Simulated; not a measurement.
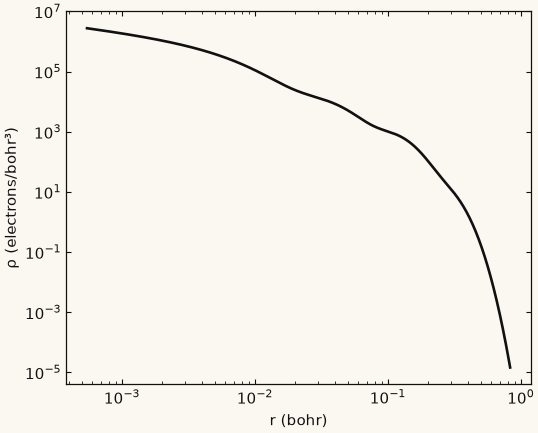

U⁶⁴⁺ (Z = 92, 28 electrons) in the configuration [Ar] 3d8 4s2 (open shells shared over both j by 2j + 1). The calculation used the in-house radial solver at this level: Dirac Kohn-Sham, PBEsol, spin-unpolarised, spherical densities, point nucleus.

The plot shows the electron density ρ(r) on a logarithmic scale.

Question: Read the plot.

Answer: The density falls from 2.8×10⁶ electrons/bohr³ at the inner end (r = 0.00055 bohr) to 0.001 at r = 0.691 bohr, a common measure of the size of an atom or ion. The highest occupied orbital, 4s (⟨r⟩ = 0.280 bohr, −4705 eV), is also the most diffuse and sets the fall-off far out: over the last part drawn ln ρ falls by 30 per bohr, against 2√(−2ε) = 37 for the pure exponential. The steps in the slope mark the shells; the radial density has its minima at 0.018 and 0.081 bohr.

Cost: the run behind this took 0.08 s (wall time) on one thread (processor not recorded).
